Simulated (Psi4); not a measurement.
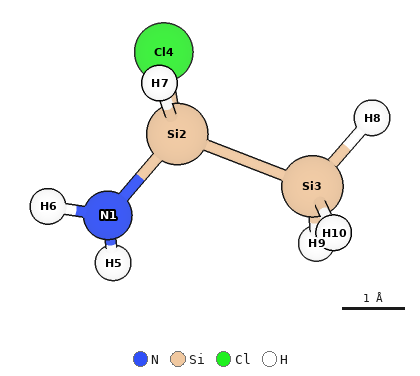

Fig. 1: The structure as given in the input (ball-and-stick view, seen on its broad side; atoms are numbered from 1 in the order of the input). Bond lengths as drawn: Cl–Si 2.12 Å, H–N 1.01 Å, H–Si 1.48 to 1.49 Å, N–Si 1.73 Å and Si–Si 2.35 Å.

**Si2NH6Cl (charge −1): single-point calculation**

- system: Si2NH6Cl, charge −1, multiplicity 2
- method: MP2/def2-SVPD, UHF (Psi4 1.11)

The geometry was optimised with mp2/def2-SVPD.

**Log**
```
h
    h
    h

    -----------------------------------------------------------------------

    Memory:     1.5 GiB
    Threads:    1
                ecpint, einsums, f̶o̶r̶t̶e̶, gauxc, gcp, g̶d̶m̶a̶, geometric, g̶p̶u̶_̶d̶f̶c̶c̶,
                i̶n̶t̶e̶g̶r̶a̶t̶o̶r̶x̶x̶, i̶p̶i̶, libefp, m̶d̶i̶, m̶p̶2̶d̶, m̶r̶c̶c̶, ooo,
                o̶p̶e̶n̶f̶e̶r̶m̶i̶o̶n̶p̶s̶i̶4̶, pcmsolver, p̶s̶i̶4̶f̶o̶c̶k̶c̶i̶, p̶s̶i̶x̶a̶s̶,
                p̶y̶e̶i̶n̶s̶u̶m̶s̶, r̶e̶s̶p̶, s̶i̶m̶i̶n̶t̶, s̶n̶s̶m̶p̶2̶,
                v̶2̶r̶d̶m̶_̶c̶a̶s̶s̶c̶f̶

    SCF Algorithm Type (re)set to DF.

   => Loading Basis Set <=

    Name: DEF2-SVPD
    Role: ORBITAL
    Keyword: BASIS

         ---------------------------------------------------------
                                   SCF
                              UHF Reference
                        1 Threads,   1525 MiB Core
         ---------------------------------------------------------

  ==> Geometry <==

    Molecular point group: c1
    Full point group: C1

    Geometry (in Angstrom), charge = -1, multiplicity = 2:

       Center              X                  Y                   Z               Mass
    ------------   -----------------  -----------------  -----------------  -----------------
         N           -0.528878940267     0.332875429759    -1.972427859733    14.003074004430
         SI          -0.528878940267     0.332875429759    -0.240275859733    27.976926534650
         SI          -0.528878940267    -1.883790657016     0.538200107681    27.976926534650
         CL           1.169720144007     1.251478861615     0.629777400116    34.968852682000
         H            0.092016312470    -0.274123713315    -2.496979082914     1.007825032230
         H           -0.740856166193     1.178611611324    -2.491807349164     1.007825032230
         H           -1.670497632627     1.166347664887     0.194966944537     1.007825032230
         H           -0.337593743738    -1.908491679894     2.008598365669     1.007825032230
         H            0.590962619844    -2.607477073164    -0.118332588343     1.007825032230
         H           -1.808737628437    -2.549997599628     0.187264127165     1.007825032230

  Running in c1 symmetry.

  Rotational constants: A =      0.12764  B =      0.07259  C =      0.05084 [cm^-1]
  Rotational constants: A =   3826.63670  B =   2176.28895  C =   1524.12644 [MHz]
  Nuclear repulsion =  271.520471121175206

  Charge       = -1
  Multiplicity = 2
  Electrons    = 59
  Nalpha       = 30
  Nbeta        = 29

  ==> Algorithm <==

  SCF Algorithm Type is DF.
  DIIS enabled.
  MOM disabled.
  Fractional occupation disabled.
  Guess Type is SAD.
  Energy threshold   = 1.00e-08
  Density threshold  = 1.00e-08
  Integral threshold = 1.00e-12

  ==> Primary Basis <==

  Basis Set: DEF2-SVPD
    Blend: DEF2-SVPD
    Number of shells: 63
    Number of basis functions: 143
    Number of Cartesian functions: 151
    Spherical Harmonics?: true
    Max angular momentum: 2

   => Loading Basis Set <=

    Name: (DEF2-SVPD AUX)
    Role: JKFIT
    Keyword: DF_BASIS_SCF

  ==> Integral Setup <==

  DFHelper Memory: AOs need 0.091 GiB; user supplied 1.118 GiB.
  SCF_SUBTYPE=INCORE selected. In-core MEM_DF algorithm will be used.
  Using in-core AOs.

  ==> MemDFJK: Density-Fitted J/K Matrices <==

    J tasked:                   Yes
    K tasked:                   Yes
    wK tasked:                   No
    Memory [MiB]:              1144
    Algorithm:                 Core
    Schwarz Cutoff:           1E-12
    Mask sparsity (%):       2.2006
    Fitting Condition:        1E-10

   => Auxiliary Basis Set <=

  Basis Set: (DEF2-SVPD AUX)
    Blend: DEF2-UNIVERSAL-JKFIT
    Number of shells: 175
    Number of basis functions: 569
    Number of Cartesian functions: 678
    Spherical Harmonics?: true
    Max angular momentum: 4

  Minimum eigenvalue in the overlap matrix is 2.6661603354E-04.
  Reciprocal condition number of the overlap matrix is 3.1596840773E-05.
    Using symmetric orthogonalization.

  ==> Pre-Iterations <==

  SCF Guess: Superposition of Atomic Densities via on-the-fly atomic UHF (no occupation information).

   -------------------------
    Irrep   Nso     Nmo
   -------------------------
     A        143     143
   -------------------------
    Total     143     143
   -------------------------

  ==> Iterations <==

                           Total Energy        Delta E     RMS |[F,P]|

   @DF-UHF iter SAD: -1094.26929377254442   -1.09427e+03   0.00000e+00
   @DF-UHF iter   1: -1094.80529930064154   -5.36006e-01   3.27308e-03 DIIS/ADIIS
   @DF-UHF iter   2: -1094.90882989337365   -1.03531e-01   1.97984e-03 DIIS/ADIIS
   @DF-UHF iter   3: -1094.94688105652358   -3.80512e-02   3.07297e-04 DIIS/ADIIS
   @DF-UHF iter   4: -1094.95000660116261   -3.12554e-03   1.05808e-04 DIIS/ADIIS
   @DF-UHF iter   5: -1094.95069358398814   -6.86983e-04   5.48526e-05 DIIS
   @DF-UHF iter   6: -1094.95112867562239   -4.35092e-04   4.35648e-05 DIIS
   @DF-UHF iter   7: -1094.95159147956520   -4.62804e-04   4.05095e-05 DIIS
   @DF-UHF iter   8: -1094.95211679486806   -5.25315e-04   3.64666e-05 DIIS
   @DF-UHF iter   9: -1094.95308261839341   -9.65824e-04   3.08104e-05 DIIS
   @DF-UHF iter  10: -1094.95351102875543   -4.28410e-04   2.68106e-05 DIIS
   @DF-UHF iter  11: -1094.95403927505504   -5.28246e-04   2.09929e-05 DIIS
   @DF-UHF iter  12: -1094.95432277709165   -2.83502e-04   1.86336e-05 DIIS
   @DF-UHF iter  13: -1094.95432086377173    1.91332e-06   1.96982e-05 DIIS
   @DF-UHF iter  14: -1094.95443311169697   -1.12248e-04   9.68492e-06 DIIS
   @DF-UHF iter  15: -1094.95446364425061   -3.05326e-05   4.52036e-06 DIIS
   @DF-UHF iter  16: -1094.95447049233144   -6.84808e-06   5.02201e-06 DIIS
   @DF-UHF iter  17: -1094.95447781827761   -7.32595e-06   3.15630e-06 DIIS
   @DF-UHF iter  18: -1094.95448139403652   -3.57576e-06   1.20090e-06 DIIS
   @DF-UHF iter  19: -1094.95448202002171   -6.25985e-07   8.12819e-07 DIIS
   @DF-UHF iter  20: -1094.95448212698739   -1.06966e-07   4.06093e-07 DIIS
   @DF-UHF iter  21: -1094.95448214390103   -1.69136e-08   1.29537e-07 DIIS
   @DF-UHF iter  22: -1094.95448214618568   -2.28465e-09   6.78997e-08 DIIS
   @DF-UHF iter  23: -1094.95448214662269   -4.37012e-10   2.52905e-08 DIIS
   @DF-UHF iter  24: -1094.95448214668295   -6.02540e-11   1.10985e-08 DIIS
   @DF-UHF iter  25: -1094.95448214669864   -1.56888e-11   5.87815e-09 DIIS
  Energy and wave function converged.

  ==> Post-Iterations <==

   @Spin Contamination Metric:   3.051573999E-03
   @S^2 Expected:                7.500000000E-01
   @S^2 Observed:                7.530515740E-01
   @S   Expected:                5.000000000E-01
   @S   Observed:                5.000000000E-01

    Orbital Energies [Eh]
    ---------------------

    Alpha Occupied:

       1A   -104.635158     2A    -68.650868     3A    -68.617314
       4A    -15.384844     5A    -10.396328     6A     -7.870641
       7A     -7.868750     8A     -7.868453     9A     -6.011072
      10A     -5.986352    11A     -4.122744    12A     -4.121954
      13A     -4.121103    14A     -4.096683    15A     -4.096581
      16A     -4.096117    17A     -0.968666    18A     -0.926733
      19A     -0.603857    20A     -0.531810    21A     -0.493847
      22A     -0.409982    23A     -0.372837    24A     -0.354716
      25A     -0.346221    26A     -0.330682    27A     -0.304277
      28A     -0.256134    29A     -0.241926    30A      0.072452

    Alpha Virtual:

      31A      0.199989    32A      0.224816    33A      0.238648
      34A      0.243926    35A      0.250998    36A      0.269834
      37A      0.279356    38A      0.285897    39A      0.289064
      40A      0.303693    41A      0.312626    42A      0.319428
      43A      0.326275    44A      0.353307    45A      0.372409
      46A      0.381340    47A      0.390766    48A      0.417592
      49A      0.422234    50A      0.437638    51A      0.450650
      52A      0.457474    53A      0.463941    54A      0.483882
      55A      0.490797    56A      0.503023    57A      0.504849
      58A      0.525245    59A      0.528420    60A      0.535135
      61A      0.542720    62A      0.551170    63A      0.551927
      64A      0.574790    65A      0.579820    66A      0.584644
      67A      0.590029    68A      0.609944    69A      0.622268
      70A      0.627061    71A      0.647625    72A      0.661010
      73A      0.667900    74A      0.673909    75A      0.679351
      76A      0.694769    77A      0.715649    78A      0.727680
      79A      0.742586    80A      0.769274    81A      0.799623
      82A      0.825536    83A      0.856503    84A      0.871366
      85A      0.897933    86A      0.919677    87A      0.963414
      88A      0.969277    89A      0.977119    90A      1.000265
      91A      1.053814    92A      1.067813    93A      1.092122
      94A      1.119030    95A      1.126765    96A      1.156848
      97A      1.170181    98A      1.176755    99A      1.195763
     100A      1.249318   101A      1.268832   102A      1.341129
     103A      1.371038   104A      1.405288   105A      1.412868
     106A      1.424326   107A      1.437701   108A      1.442640
     109A      1.471463   110A      1.480254   111A      1.523830
     112A      1.533694   113A      1.577823   114A      1.587867
     115A      1.655131   116A      1.679721   117A      1.792295
     118A      1.929003   119A      1.987715   120A      1.995536
     121A      2.019133   122A      2.110258   123A      2.120093
     124A      2.179397   125A      2.194888   126A      2.227888
     127A      2.242665   128A      2.253847   129A      2.301643
     130A      2.307452   131A      2.363454   132A      2.470641
     133A      2.502525   134A      2.649112   135A      2.688067
     136A      2.690214   137A      2.702516   138A      2.806803
     139A      3.154498   140A      3.166766   141A      3.357619
     142A      3.767271   143A      4.034241

    Beta Occupied:

       1A   -104.634992     2A    -68.650387     3A    -68.617358
       4A    -15.380659     5A    -10.396024     6A     -7.870643
       7A     -7.868578     8A     -7.868224     9A     -6.010420
      10A     -5.986371    11A     -4.122382    12A     -4.120861
      13A     -4.119744    14A     -4.096807    15A     -4.096562
      16A     -4.096192    17A     -0.960568    18A     -0.924793
      19A     -0.598660    20A     -0.528611    21A     -0.491531
      22A     -0.406834    23A     -0.369763    24A     -0.352237
      25A     -0.344103    26A     -0.328976    27A     -0.301878
      28A     -0.255293    29A     -0.239635

    Beta Virtual:

      30A      0.202527    31A      0.224277    32A      0.241877
      33A      0.255311    34A      0.259249    35A      0.267053
      36A      0.279702    37A      0.289144    38A      0.297474
      39A      0.303468    40A      0.314823    41A      0.318662
      42A      0.333662    43A      0.347379    44A      0.364306
      45A      0.381872    46A      0.391732    47A      0.398127
      48A      0.426911    49A      0.437456    50A      0.445762
      51A      0.461354    52A      0.465583    53A      0.470569
      54A      0.492442    55A      0.497314    56A      0.507209
      57A      0.509731    58A      0.530383    59A      0.532014
      60A      0.539027    61A      0.550806    62A      0.556567
      63A      0.557687    64A      0.577658    65A      0.583736
      66A      0.589746    67A      0.596041    68A      0.615636
      69A      0.626830    70A      0.632747    71A      0.653943
      72A      0.664266    73A      0.673316    74A      0.679504
      75A      0.686769    76A      0.700466    77A      0.718852
      78A      0.732342    79A      0.747796    80A      0.773749
      81A      0.803851    82A      0.830118    83A      0.859402
      84A      0.874430    85A      0.901823    86A      0.922007
      87A      0.965281    88A      0.971661    89A      0.978798
      90A      1.003802    91A      1.056022    92A      1.071168
      93A      1.095224    94A      1.120946    95A      1.128675
      96A      1.161257    97A      1.175052    98A      1.180830
      99A      1.198606   100A      1.251678   101A      1.270989
     102A      1.344043   103A      1.373247   104A      1.406306
     105A      1.414303   106A      1.425572   107A      1.438786
     108A      1.444640   109A      1.473123   110A      1.481955
     111A      1.526092   112A      1.535483   113A      1.580332
     114A      1.589089   115A      1.656982   116A      1.681086
     117A      1.795327   118A      1.930811   119A      1.988818
     120A      1.996729   121A      2.020676   122A      2.111235
     123A      2.121216   124A      2.179977   125A      2.195730
     126A      2.228538   127A      2.242332   128A      2.254984
     129A      2.302732   130A      2.308074   131A      2.364631
     132A      2.471469   133A      2.503734   134A      2.649493
     135A      2.689448   136A      2.690828   137A      2.703451
     138A      2.809189   139A      3.156819   140A      3.167792
     141A      3.359973   142A      3.768492   143A      4.035849

    Final Occupation by Irrep:
              A
    DOCC [    29 ]
    SOCC [     1 ]
    NA   [    30 ]
    NB   [    29 ]

  @DF-UHF Final Energy: -1094.95448214669864

   => Energetics <=

    Nuclear Repulsion Energy =            271.5204711211752056
    One-Electron Energy =               -2064.8966356985301900
    Two-Electron Energy =                 698.4216824306563467
    Total Energy =                      -1094.9544821466986377

  UHF NO Occupations:
  HONO-2 :   28  A 1.9995912
  HONO-1 :   29  A 1.9994284
  HONO-0 :   30  A 1.0000000
  LUNO+0 :   31  A 0.0005716
  LUNO+1 :   32  A 0.0004088
  LUNO+2 :   33  A 0.0001997
  LUNO+3 :   34  A 0.0001064

Computation Completed

Properties will be evaluated at   0.000000,   0.000000,   0.000000 [a0]

Properties computed using the SCF density matrix

 Multipole Moments:

 ------------------------------------------------------------------------------------
     Multipole            Electronic (a.u.)      Nuclear  (a.u.)        Total (a.u.)
 ------------------------------------------------------------------------------------

 L = 1.  Multiply by 2.5417464519 to convert [e a0] to [Debye]
 Dipole X            :          5.1084971           -4.7247437            0.3837534
 Dipole Y            :          4.9493072           -5.8632066           -0.9138994
 Dipole Z            :          4.4415578           -3.1107336            1.3308242
 Magnitude           :                                                    1.6593890

 ------------------------------------------------------------------------------------

	total time  =          4 seconds =       0.07 minutes

  //>>>>>>>>>>>>>>>>>>>>>>>>>>>>>>>>>>>//
  //               DFMP2               //
  //<<<<<<<<<<<<<<<<<<<<<<<<<<<<<<<<<<<//

   => Loading Basis Set <=

    Name: (DEF2-SVPD AUX)
    Role: RIFIT
    Keyword: DF_BASIS_MP2

	 --------------------------------------------------------
	                          DF-MP2
	      2nd-Order Density-Fitted Moller-Plesset Theory
	              UMP2 Wavefunction,   1 Threads

	 --------------------------------------------------------

	 --------------------------------------------------------
	                 NBF =   143, NAUX =   436
	 --------------------------------------------------------
	   CLASS    FOCC     OCC    AOCC    AVIR     VIR    FVIR
	   ALPHA      16      30      14     113     113       0
	    BETA      16      29      13     114     114       0
	 --------------------------------------------------------

	-----------------------------------------------------------
	 ==================> DF-MP2 Energies <====================
	-----------------------------------------------------------
	 Reference Energy          =   -1094.9544821466986377 [Eh]
	 Singles Energy            =      -0.0000000000000000 [Eh]
	 Same-Spin Energy          =      -0.1346368199594368 [Eh]
	 Opposite-Spin Energy      =      -0.4293278536290275 [Eh]
	 Correlation Energy        =      -0.5639646735884644 [Eh]
	 Total Energy              =   -1095.5184468202871813 [Eh]
	-----------------------------------------------------------
	 ================> DF-SCS-MP2 Energies <==================
	-----------------------------------------------------------
	 SCS Same-Spin Scale       =       0.3333333333333333 [-]
	 SCS Opposite-Spin Scale   =       1.2000000000000000 [-]
	 SCS Same-Spin Energy      =      -0.0448789399864789 [Eh]
	 SCS Opposite-Spin Energy  =      -0.5151934243548331 [Eh]
	 SCS Correlation Energy    =      -0.5600723643413120 [Eh]
	 SCS Total Energy          =   -1095.5145545110399325 [Eh]
	-----------------------------------------------------------

	total time  =          1 seconds =       0.02 minutes
```

**Standard output**
```
mp2 energy: -1095.5184468203 Eh
CURRENT CORRELATION ENERGY                         -0.5639646736
CURRENT ENERGY                                  -1095.5184468203
CURRENT REFERENCE ENERGY                        -1094.9544821467
CUSTOM SCS-MP2 CORRELATION ENERGY                  -0.5600723643
CUSTOM SCS-MP2 TOTAL ENERGY                     -1095.5145545110
DD SOLVATION ENERGY                                 0.0000000000
HF KINETIC ENERGY                                1094.3216902426
HF POTENTIAL ENERGY                             -2189.2761723893
HF TOTAL ENERGY                                 -1094.9544821467
HF VIRIAL RATIO                                     2.0005782504
MP2 CORRELATION ENERGY                             -0.5639646736
MP2 DOUBLES ENERGY                                 -0.5639646736
MP2 OPPOSITE-SPIN CORRELATION ENERGY               -0.4293278536
MP2 SAME-SPIN CORRELATION ENERGY                   -0.1346368200
MP2 SINGLES ENERGY                                 -0.0000000000
MP2 TOTAL ENERGY                                -1095.5184468203
NUCLEAR REPULSION ENERGY                          271.5204711212
ONE-ELECTRON ENERGY                             -2064.8966356985
PCM POLARIZATION ENERGY                             0.0000000000
PE ENERGY                                           0.0000000000
SCF ITERATION ENERGY                            -1094.9544821467
SCF ITERATIONS                                     25.0000000000
SCF TOTAL ENERGY                                -1094.9544821467
SCS-MP2 CORRELATION ENERGY                         -0.5600723643
SCS-MP2 TOTAL ENERGY                            -1095.5145545110
TWO-ELECTRON ENERGY                               698.4216824307
```

This output came from the following input.

**Input file (job.py)**
```python
import psi4

psi4.set_memory('1600 MB')
psi4.set_num_threads(1)
psi4.set_output_file('run.log', False)

m = psi4.geometry("""
-1 2
N
Si 1 1.732152
Si 2 2.34939 1 109.35088
Cl 2 2.118033 1 114.25407 3 118.40455
H 1 1.014452 2 121.13648 4 72.75616
H 1 1.014869 5 111.21374 2 151.14582
H 2 1.478988 1 107.11462 5 -171.7808
H 3 1.482994 2 110.13622 7 -66.86423
H 3 1.486204 8 109.43269 2 118.87715
H 3 1.484933 8 109.75651 9 119.64795
units angstrom
symmetry c1
""")

psi4.set_options({
    'basis': 'def2-SVPD',
    'reference': 'uhf',
    'num_frozen_docc': 16,
})

energy_value = psi4.energy("mp2", molecule=m)
print(f'mp2 energy: {energy_value:.10f} Eh')
for k, v in sorted(psi4.core.scalar_variables().items()):
    print(f'{k:45s} {v:18.10f}')
```

Launch command:
```bash
python job.py
```

**Summary**

```tsv
quantity	value
outcome	converged
total energy	−1095.518447 hartree
SCF energy	−1094.954482 hartree
MP2 energy	−1095.518447 hartree
correlation energy	−0.563965 hartree
basis functions	143
⟨S²⟩	0.753
hardware	1 thread of Intel Xeon (Granite Rapids), 32 GiB of memory available, shared host
wall time	6.3 s
peak memory	0.29 GiB
```

**Remarks**

Further notes kept with the run: unbound anion.
